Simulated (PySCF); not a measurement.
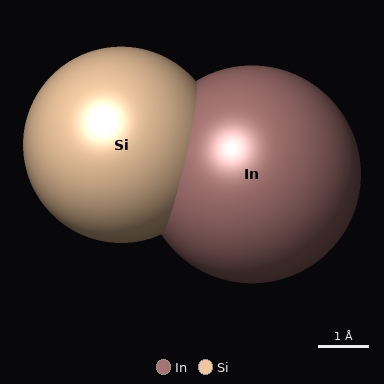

A diatomic species, drawn at its PBE/3-21G (UKS) bond length. The species is neutral and a spin quartet. Singly occupied orbitals: π↑↑ σ↑. Program: PySCF 2.14.0; non-relativistic.

Give the equilibrium distance, the harmonic wavenumber and the dissociation energy to ground-configuration atoms with CCSD/3-21G (UHF); HF/3-21G (UHF); M06-L/3-21G (UKS); PBE/3-21G (UKS); r2SCAN/3-21G (UKS).

The species is InSi.

| level | r_e (Å) | ω_e (cm⁻¹) | D_e (eV) |
| --- | --- | --- | --- |
| CCSD/3-21G (UHF) | 2.738 | 240 | 1.86 |
| HF/3-21G (UHF) | 2.775 | 233 | 1.48 |
| M06-L/3-21G (UKS) | 2.708 | 246 | 2.84 |
| PBE/3-21G (UKS) | 2.703 | 242 | 2.51 |
| r2SCAN/3-21G (UKS) | 2.683 | 252 | 2.47 |
